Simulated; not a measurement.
## C₂H₆AlFO: molecular dynamics (part 2 of 2)

C₂H₆AlFO; UKS B3LYP-D4/6-31G. It belongs to a series of runs on one base structure; here: dynamics from the start.

## The program's output, continued
```
md step   110: t =    55.00 fs  T =  2070.2 K  F+E_penalty+E_count = -13532.19066984 eV  E_kin = 2.408393 eV  conserved = -13529.78227672 eV  (31 SCF iters, 3 dispersion substeps)
md step   111: t =    55.50 fs  T =  2176.2 K  F+E_penalty+E_count = -13532.31360599 eV  E_kin = 2.531700 eV  conserved = -13529.78190597 eV  (32 SCF iters, 3 dispersion substeps)
md step   112: t =    56.00 fs  T =  2232.5 K  F+E_penalty+E_count = -13532.37741463 eV  E_kin = 2.597182 eV  conserved = -13529.78023293 eV  (31 SCF iters, 3 dispersion substeps)
md step   113: t =    56.50 fs  T =  2252.4 K  F+E_penalty+E_count = -13532.39930878 eV  E_kin = 2.620355 eV  conserved = -13529.77895371 eV  (31 SCF iters, 3 dispersion substeps)
md step   114: t =    57.00 fs  T =  2249.0 K  F+E_penalty+E_count = -13532.39465102 eV  E_kin = 2.616336 eV  conserved = -13529.77831493 eV  (29 SCF iters, 3 dispersion substeps)
md step   115: t =    57.50 fs  T =  2229.6 K  F+E_penalty+E_count = -13532.37163790 eV  E_kin = 2.593801 eV  conserved = -13529.77783722 eV  (31 SCF iters, 3 dispersion substeps)
md step   116: t =    58.00 fs  T =  2200.4 K  F+E_penalty+E_count = -13532.33696504 eV  E_kin = 2.559860 eV  conserved = -13529.77710473 eV  (32 SCF iters, 3 dispersion substeps)
md step   117: t =    58.50 fs  T =  2170.7 K  F+E_penalty+E_count = -13532.30134527 eV  E_kin = 2.525288 eV  conserved = -13529.77605734 eV  (32 SCF iters, 3 dispersion substeps)
md step   118: t =    59.00 fs  T =  2153.8 K  F+E_penalty+E_count = -13532.28048039 eV  E_kin = 2.505585 eV  conserved = -13529.77489535 eV  (31 SCF iters, 3 dispersion substeps)
md step   119: t =    59.50 fs  T =  2164.7 K  F+E_penalty+E_count = -13532.29221221 eV  E_kin = 2.518317 eV  conserved = -13529.77389565 eV  (32 SCF iters, 3 dispersion substeps)
md step   120: t =    60.00 fs  T =  2216.8 K  F+E_penalty+E_count = -13532.35219208 eV  E_kin = 2.578904 eV  conserved = -13529.77328829 eV  (32 SCF iters, 3 dispersion substeps)
md step   121: t =    60.50 fs  T =  2318.2 K  F+E_penalty+E_count = -13532.47011023 eV  E_kin = 2.696863 eV  conserved = -13529.77324737 eV  (32 SCF iters, 3 dispersion substeps)
md step   122: t =    61.00 fs  T =  2469.6 K  F+E_penalty+E_count = -13532.64691010 eV  E_kin = 2.872974 eV  conserved = -13529.77393607 eV  (32 SCF iters, 3 dispersion substeps)
md step   123: t =    61.50 fs  T =  2661.9 K  F+E_penalty+E_count = -13532.87219460 eV  E_kin = 3.096653 eV  conserved = -13529.77554128 eV  (31 SCF iters, 3 dispersion substeps)
md step   124: t =    62.00 fs  T =  2873.9 K  F+E_penalty+E_count = -13533.12150358 eV  E_kin = 3.343296 eV  conserved = -13529.77820800 eV  (32 SCF iters, 3 dispersion substeps)
md step   125: t =    62.50 fs  T =  3071.6 K  F+E_penalty+E_count = -13533.35507196 eV  E_kin = 3.573260 eV  conserved = -13529.78181170 eV  (31 SCF iters, 3 dispersion substeps)
md step   126: t =    63.00 fs  T =  3211.5 K  F+E_penalty+E_count = -13533.52157721 eV  E_kin = 3.736121 eV  conserved = -13529.78545573 eV  (31 SCF iters, 3 dispersion substeps)
md step   127: t =    63.50 fs  T =  3255.2 K  F+E_penalty+E_count = -13533.57378535 eV  E_kin = 3.786862 eV  conserved = -13529.78692361 eV  (31 SCF iters, 3 dispersion substeps)
md step   128: t =    64.00 fs  T =  3196.3 K  F+E_penalty+E_count = -13533.50194739 eV  E_kin = 3.718438 eV  conserved = -13529.78350941 eV  (30 SCF iters, 3 dispersion substeps)
md step   129: t =    64.50 fs  T =  3088.4 K  F+E_penalty+E_count = -13533.36873147 eV  E_kin = 3.592824 eV  conserved = -13529.77590738 eV  (32 SCF iters, 3 dispersion substeps)
md step   130: t =    65.00 fs  T =  3026.1 K  F+E_penalty+E_count = -13533.29121511 eV  E_kin = 3.520369 eV  conserved = -13529.77084588 eV  (31 SCF iters, 3 dispersion substeps)
md step   131: t =    65.50 fs  T =  3069.7 K  F+E_penalty+E_count = -13533.34460663 eV  E_kin = 3.571097 eV  conserved = -13529.77351010 eV  (31 SCF iters, 3 dispersion substeps)
md step   132: t =    66.00 fs  T =  3191.7 K  F+E_penalty+E_count = -13533.49266138 eV  E_kin = 3.713028 eV  conserved = -13529.77963346 eV  (30 SCF iters, 3 dispersion substeps)
md step   133: t =    66.50 fs  T =  3318.0 K  F+E_penalty+E_count = -13533.64294293 eV  E_kin = 3.859957 eV  conserved = -13529.78298544 eV  (28 SCF iters, 3 dispersion substeps)
md step   134: t =    67.00 fs  T =  3396.9 K  F+E_penalty+E_count = -13533.73476695 eV  E_kin = 3.951716 eV  conserved = -13529.78305077 eV  (30 SCF iters, 3 dispersion substeps)
md step   135: t =    67.50 fs  T =  3414.8 K  F+E_penalty+E_count = -13533.75471670 eV  E_kin = 3.972578 eV  conserved = -13529.78213918 eV  (30 SCF iters, 3 dispersion substeps)
md step   136: t =    68.00 fs  T =  3375.4 K  F+E_penalty+E_count = -13533.70819360 eV  E_kin = 3.926790 eV  conserved = -13529.78140379 eV  (31 SCF iters, 3 dispersion substeps)
md step   137: t =    68.50 fs  T =  3284.8 K  F+E_penalty+E_count = -13533.60199490 eV  E_kin = 3.821353 eV  conserved = -13529.78064201 eV  (31 SCF iters, 3 dispersion substeps)
md step   138: t =    69.00 fs  T =  3151.2 K  F+E_penalty+E_count = -13533.44537516 eV  E_kin = 3.665899 eV  conserved = -13529.77947589 eV  (31 SCF iters, 3 dispersion substeps)
md step   139: t =    69.50 fs  T =  2988.6 K  F+E_penalty+E_count = -13533.25462644 eV  E_kin = 3.476719 eV  conserved = -13529.77790699 eV  (31 SCF iters, 3 dispersion substeps)
md step   140: t =    70.00 fs  T =  2816.5 K  F+E_penalty+E_count = -13533.05270135 eV  E_kin = 3.276493 eV  conserved = -13529.77620837 eV  (31 SCF iters, 3 dispersion substeps)
md step   141: t =    70.50 fs  T =  2656.4 K  F+E_penalty+E_count = -13532.86497087 eV  E_kin = 3.090290 eV  conserved = -13529.77468038 eV  (31 SCF iters, 3 dispersion substeps)
md step   142: t =    71.00 fs  T =  2528.1 K  F+E_penalty+E_count = -13532.71463246 eV  E_kin = 2.941095 eV  conserved = -13529.77353737 eV  (31 SCF iters, 3 dispersion substeps)
md step   143: t =    71.50 fs  T =  2446.7 K  F+E_penalty+E_count = -13532.61928163 eV  E_kin = 2.846378 eV  conserved = -13529.77290320 eV  (31 SCF iters, 3 dispersion substeps)
md step   144: t =    72.00 fs  T =  2420.5 K  F+E_penalty+E_count = -13532.58875796 eV  E_kin = 2.815911 eV  conserved = -13529.77284712 eV  (30 SCF iters, 3 dispersion substeps)
md step   145: t =    72.50 fs  T =  2450.3 K  F+E_penalty+E_count = -13532.62394701 eV  E_kin = 2.850513 eV  conserved = -13529.77343399 eV  (31 SCF iters, 3 dispersion substeps)
md step   146: t =    73.00 fs  T =  2528.1 K  F+E_penalty+E_count = -13532.71575807 eV  E_kin = 2.940996 eV  conserved = -13529.77476195 eV  (31 SCF iters, 3 dispersion substeps)
md step   147: t =    73.50 fs  T =  2636.3 K  F+E_penalty+E_count = -13532.84377236 eV  E_kin = 3.066862 eV  conserved = -13529.77691060 eV  (31 SCF iters, 3 dispersion substeps)
md step   148: t =    74.00 fs  T =  2747.0 K  F+E_penalty+E_count = -13532.97555402 eV  E_kin = 3.195709 eV  conserved = -13529.77984537 eV  (31 SCF iters, 3 dispersion substeps)
md step   149: t =    74.50 fs  T =  2824.2 K  F+E_penalty+E_count = -13533.06862342 eV  E_kin = 3.285534 eV  conserved = -13529.78308919 eV  (31 SCF iters, 3 dispersion substeps)
these checks for a lower state are left out or cut short: starts, cluster_reference, orbital_swaps, neighbouring_geometries, increment
817 factors; integrals over basis functions are off by at most 1.9e-4 eV
mean field evaluation 1184: about -13532.8010 eV, gradient 1.2e-5 eV
mean field -13532.80096523 eV, -497.3212626101 hartree, gradient 1.2e-5 eV, S^2 0.000000; 0 other end points of the search recorded, 0 dependent functions left out
the calculation of the forces begins
reference -13532.80122323 eV, -497.3212720914 hartree; 24, 24 occupied and 37, 37 virtual orbitals, 817 factors
817 factors; integrals over basis functions are off by at most 1.9e-4 eV
mean field -13532.80096523 eV, -497.3212626101 hartree, gradient 1.2e-5 eV, S^2 0.000000; 1 other end points of the search recorded, 0 dependent functions left out
the calculation of the forces begins
reference -13532.80122323 eV, -497.3212720914 hartree; 24, 24 occupied and 37, 37 virtual orbitals, 817 factors
md step   150: t =    75.00 fs  T =  2831.6 K  F+E_penalty+E_count = -13533.07942823 eV  E_kin = 3.294155 eV  conserved = -13529.78527323 eV  (27 SCF iters, 3 dispersion substeps)
```

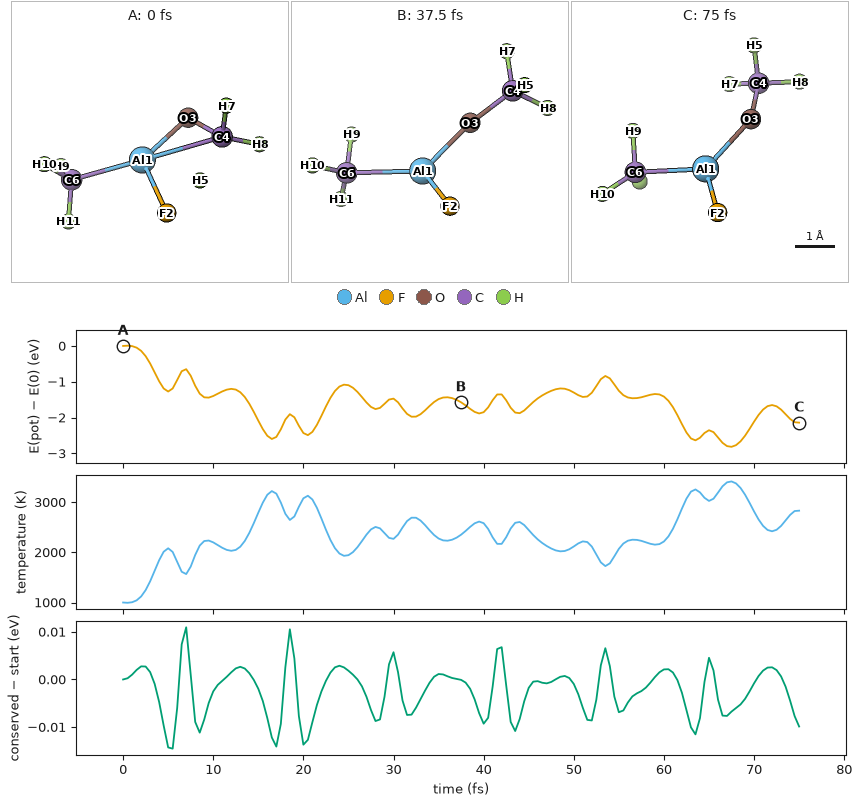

Figure 1. Frames of the molecular dynamics (ball-and-stick, seen at a tilt) above the curves, on which the letters mark them. The trajectory kept here has 151 frames over 75 fs. The temperature starts at 1000 K, ranges from 994 to 3415 K and averages 2496 K over the second half. The potential energy ends 2.141 eV below its first value. The conserved quantity stays within 0.025 eV. After an unweighted best fit of the last frame on the first, the root-mean-square displacement is 1.48 Å.

```
Total energy: -13533.07968623 eV, -497.3315054181 hartree
Atom 0 at     0.163157    -0.318643     0.180004 Å, force    -3.279096     3.242658    -2.005410 eV/Å
Atom 1 at     1.173251    -1.330112     0.825092 Å, force     3.875600    -3.091373     1.947386 eV/Å
Atom 2 at     0.730398     1.125932    -0.705597 Å, force    -0.414070    -1.976202     1.154929 eV/Å
Atom 3 at     0.175338     2.018880    -1.636918 Å, force    -0.377348     0.554211    -0.826514 eV/Å
Atom 4 at     0.107151     2.994010    -1.237274 Å, force    -0.019349     1.486216     1.223371 eV/Å
Atom 5 at    -1.737825    -0.745009     0.552602 Å, force     0.169550     1.272850    -3.938227 eV/Å
Atom 6 at    -0.895397     1.826349    -1.903480 Å, force     0.861016    -0.474994    -0.529280 eV/Å
Atom 7 at     0.886393     2.212938    -2.463675 Å, force    -0.641372    -0.876026    -0.289319 eV/Å
Atom 8 at    -2.049898     0.300916     0.510791 Å, force    -0.967994     0.263279     1.231290 eV/Å
Atom 9 at    -2.214691    -1.422751     1.209404 Å, force     0.059064    -0.236042     1.472883 eV/Å
Atom 10 at    -2.213372    -1.030261    -0.446156 Å, force     0.733999    -0.164579     0.558890 eV/Å
Dipole moment:    -0.549382     0.291317    -0.300345 e Å
```

## Trajectory as extended XYZ (Å, eV, eV/Å), 9 of the 151 frames kept, from step=0 to step=150
```
11
Properties=species:S:1:pos:R:3:forces:R:3 step=0 time_fs=0.0 energy=-13530.93874 temperature=1000.0
Al   -0.3229   -0.0918   -0.0651    0.7912  -3.3547   3.0703
F     1.5877   -0.6148    0.6591   -2.3640  -1.4378   0.6878
O    -0.2113    1.1354   -1.1714   -1.0811   1.3920  -1.5959
C     1.2440    1.3395   -0.9441    1.9838  -0.0362   0.4649
H     1.6964    0.3484   -0.0828    0.2384   3.2702  -2.5114
C    -1.5920   -1.2676    0.8758    0.1254   0.2580  -0.3246
H     1.3635    2.3477   -0.5382    0.1657  -0.0095   0.0648
H     1.7243    1.3046   -1.9254    0.1796  -0.0992   0.1045
H    -2.5196   -1.3822    0.3143   -0.1371  -0.0232  -0.0743
H    -1.8355   -0.8709    1.8622    0.0055   0.1325   0.1406
H    -1.1346   -2.2483    1.0156    0.0927  -0.0923  -0.0267
11
Properties=species:S:1:pos:R:3:forces:R:3 step=19 time_fs=9.5 energy=-13532.38128 temperature=2235.8
Al   -0.2959   -0.2288    0.0248    4.0234   0.2502  -1.1406
F     1.5600   -0.6191    0.6289   -3.3969  -0.0129  -0.5193
O    -0.1658    1.0951   -1.1661    0.3451  -1.2594   1.7107
C     1.2260    1.5017   -0.9913    3.2062   1.3490  -0.1736
H     1.9864    1.0337   -0.2418   -2.1960  -0.0283  -0.8588
C    -1.6638   -1.1759    0.7780    0.2128  -2.2845   1.5436
H     1.2938    2.5531   -0.7030   -0.4430   0.3482  -0.4708
H     1.7488    1.3418   -1.9383   -0.1768   0.3420  -0.2777
H    -2.7102   -1.1556    0.5947   -0.7926   0.0702  -0.8534
H    -1.5500   -0.6791    1.7242   -0.2987   0.2769   1.5141
H    -1.3256   -2.2328    1.0159   -0.4835   0.9486  -0.4741
11
Properties=species:S:1:pos:R:3:forces:R:3 step=38 time_fs=19.0 energy=-13532.93029 temperature=2715.7
Al   -0.1647   -0.3661    0.0904   -1.4839   1.8842  -2.5331
F     1.3959   -0.6315    0.5833    1.5549  -0.6571   0.8842
O    -0.1000    1.0118   -1.0930    1.5343   0.1029   0.7315
C     1.3016    1.7921   -1.1238   -6.7767   2.2368  -7.1416
H     1.7413    1.4424   -0.3830    4.9208  -2.8449   6.8593
C    -1.7816   -1.1221    0.8129    1.0878  -2.5288  -0.0878
H     1.0394    2.8576   -1.0770    0.1542  -0.3043   0.1462
H     1.7441    1.5686   -2.0971    0.1452  -0.0482   0.2164
H    -2.7606   -0.8519    0.4457   -0.0970   0.1581  -0.2897
H    -1.6208   -0.7412    1.8045   -0.5881   0.0187   1.2403
H    -1.6611   -2.2858    0.8669   -0.4514   1.9825  -0.0258
11
Properties=species:S:1:pos:R:3:forces:R:3 step=56 time_fs=28.0 energy=-13532.70128 temperature=2507.6
Al   -0.0946   -0.4397    0.0782   -7.3221   1.9335  -1.7098
F     1.3246   -0.6786    0.5868    7.3044  -1.9643   2.9519
O     0.0367    0.9409   -0.9901    1.4053   2.1490  -1.0655
C     1.2327    2.0163   -1.2726   -1.7491  -1.6544   0.3269
H     1.8820    1.9360   -0.4094    0.2004   0.1022   0.2714
C    -1.8702   -1.0970    0.8931   -0.2972  -1.7381  -0.9206
H     0.7956    3.0455   -1.3463    0.0467  -1.1280  -0.0448
H     1.8204    1.7372   -2.1795   -0.8422   0.0390   0.4663
H    -2.5549   -0.5062    0.2557   -0.2625  -0.1731   0.4706
H    -2.1352   -0.9843    1.9724    0.7068   0.5347  -0.6973
H    -2.1498   -2.2241    0.7084    0.8096   1.8995  -0.0492
11
Properties=species:S:1:pos:R:3:forces:R:3 step=75 time_fs=37.5 energy=-13532.51256 temperature=2352.8
Al   -0.1894   -0.4621    0.0271    3.0879   1.1191   1.7288
F     1.4919   -0.8008    0.6908   -2.0985  -0.3494  -0.5608
O     0.2518    0.9657   -0.9204   -0.4694   0.0514   0.7512
C     1.0518    2.1039   -1.3537    0.8939   0.7569  -0.2347
H     1.9836    2.6375   -0.6222   -2.9006  -1.9520  -1.4707
C    -1.9518   -1.0737    0.9015   -0.5892   1.7116  -1.7228
H     0.3180    2.9234   -1.6624    1.0445  -0.7846   0.6019
H     1.5683    1.7492   -2.2861   -0.1381   0.5203   0.7220
H    -2.5020   -0.2400    0.3722   -0.2376  -0.4507   0.3743
H    -2.2606   -0.9062    1.9787    1.1233  -0.7336  -1.0730
H    -2.3559   -1.9733    0.3902    0.2838   0.1110   0.8838
11
Properties=species:S:1:pos:R:3:forces:R:3 step=94 time_fs=47.0 energy=-13532.25057 temperature=2126.9
Al   -0.2122   -0.4443    0.0179    3.9906   1.2549   0.8014
F     1.5976   -0.9443    0.7826   -3.5467   0.1915  -1.1035
O     0.4400    0.9800   -0.8140   -1.7093  -1.8422   0.1806
C     0.8232    2.1422   -1.4951    1.6296   1.7267   2.4717
H     1.4982    2.7876   -0.5542   -1.6495  -1.3180  -3.2354
C    -2.0260   -0.9531    0.7709    1.6863   0.4553   1.8090
H    -0.0408    2.7718   -1.8129    0.4225  -0.2387   0.2990
H     1.4497    1.9258   -2.3978   -0.1507   0.1678   0.8465
H    -2.7792   -0.1477    0.6646    0.4632  -0.3687   0.1634
H    -1.7209   -1.1397    1.8859   -0.8035   0.6423  -1.6129
H    -2.4142   -1.8971    0.4546   -0.3327  -0.6712  -0.6198
11
Properties=species:S:1:pos:R:3:forces:R:3 step=112 time_fs=56.0 energy=-13532.37742 temperature=2232.5
Al   -0.1216   -0.3958    0.0371    1.6566  -1.2278   1.7628
F     1.5529   -1.0734    0.8249   -3.3344   0.4860  -1.1050
O     0.5398    0.9274   -0.7064    0.1571   3.8985  -2.9527
C     0.6115    2.1781   -1.5877    1.3400  -0.2649   3.9166
H     1.0701    3.0308   -0.9903   -0.5904  -1.0790   0.1497
C    -2.0240   -0.8486    0.6574    2.9744   1.0228   2.0063
H    -0.3210    2.5763   -1.8989   -1.2103  -0.3617  -0.6720
H     1.3625    2.0751   -2.3209    0.4084  -0.9214  -1.4625
H    -2.8257   -0.1745    0.9659    0.4930   0.6110  -0.4636
H    -1.5124   -1.1902    1.5972   -0.8747   0.0639   0.3415
H    -2.4491   -1.7217    0.3239   -1.0199  -2.2275  -1.5210
11
Properties=species:S:1:pos:R:3:forces:R:3 step=131 time_fs=65.5 energy=-13533.34461 temperature=3069.7
Al    0.0300   -0.3696    0.1051   -0.1867   0.7549   0.3145
F     1.3662   -1.1900    0.8231   -0.4517  -0.1659  -0.1197
O     0.6372    1.0258   -0.7170   -0.2260  -0.3949   0.8916
C     0.4145    2.1477   -1.5791   -1.2918  -7.7588  -2.5073
H     0.5402    2.9931   -1.1639    1.2182   6.3822   3.1789
C    -1.9096   -0.8009    0.5976    1.5591   1.5196   1.0207
H    -0.5392    2.0104   -2.0071   -2.0558   0.6122  -0.1847
H     0.9786    1.9219   -2.4325    1.8754   0.5885  -1.3051
H    -2.4976    0.1097    0.8241    0.3025  -0.1278  -0.4824
H    -1.8486   -1.3098    1.5546    0.0176  -0.5263   0.2364
H    -2.4105   -1.3983   -0.1076   -0.7608  -0.8838  -1.0429
11
Properties=species:S:1:pos:R:3:forces:R:3 step=150 time_fs=75.0 energy=-13533.07943 temperature=2831.6
Al    0.1632   -0.3186    0.1800   -3.2791   3.2427  -2.0054
F     1.1733   -1.3301    0.8251    3.8756  -3.0914   1.9474
O     0.7304    1.1259   -0.7056   -0.4141  -1.9762   1.1549
C     0.1753    2.0189   -1.6369   -0.3773   0.5542  -0.8265
H     0.1072    2.9940   -1.2373   -0.0193   1.4862   1.2234
C    -1.7378   -0.7450    0.5526    0.1696   1.2728  -3.9382
H    -0.8954    1.8263   -1.9035    0.8610  -0.4750  -0.5293
H     0.8864    2.2129   -2.4637   -0.6414  -0.8760  -0.2893
H    -2.0499    0.3009    0.5108   -0.9680   0.2633   1.2313
H    -2.2147   -1.4228    1.2094    0.0591  -0.2360   1.4729
H    -2.2134   -1.0303   -0.4462    0.7340  -0.1646   0.5589
```

This output came from the following input.

## The input
```yaml
crystal:
  periodic: [false, false, false]
  atoms:
    - { symbol: Al, position_ang: [-0.3229, -0.0918, -0.0651] }
    - { symbol: F, position_ang: [1.5877, -0.6148, 0.6591] }
    - { symbol: O, position_ang: [-0.2113, 1.1354, -1.1714] }
    - { symbol: C, position_ang: [1.244, 1.3395, -0.9441] }
    - { symbol: H, position_ang: [1.6964, 0.3484, -0.0828] }
    - { symbol: C, position_ang: [-1.592, -1.2676, 0.8758] }
    - { symbol: H, position_ang: [1.3635, 2.3477, -0.5382] }
    - { symbol: H, position_ang: [1.7243, 1.3046, -1.9254] }
    - { symbol: H, position_ang: [-2.5196, -1.3822, 0.3143] }
    - { symbol: H, position_ang: [-1.8355, -0.8709, 1.8622] }
    - { symbol: H, position_ang: [-1.1346, -2.2483, 1.0156] }
magnetization:
  spin_polarized: true
basis:
  gaussian: { orbitals: "6-31G" }
hamiltonian:
  xc: b3lyp
  dispersion: d4
md:
  timestep: 0.5
  n_steps: 150
  ensemble: nve
  temperature: 1000.0
  initial_velocities: maxwell_boltzmann
  seed: 836808
```

Launched with:
```bash
dft run input.yaml --threads 1 --pin off --max-ram 2048MiB --backend cpu --events-out ev --progress --plain --runs-dir out
```

## Results in brief

```tsv
quantity	value
outcome	finished
mean temperature over the second half	2496 K
trajectory	150 steps, 75 fs
ensemble	nve
temperature in the input	1000.0 K
time step	0.5 fs
potential energy (last step)	−13533.0797 eV
mean-field energy (last step)	−13532.8012 eV
largest force (length of the vector) (last step)	5.326 eV/Å
hardware	1 thread of an x86-64 CPU, shared host
wall time	9.6 min
peak memory	0.21 GiB
```

## Remarks

So short a trajectory is not equilibrated.
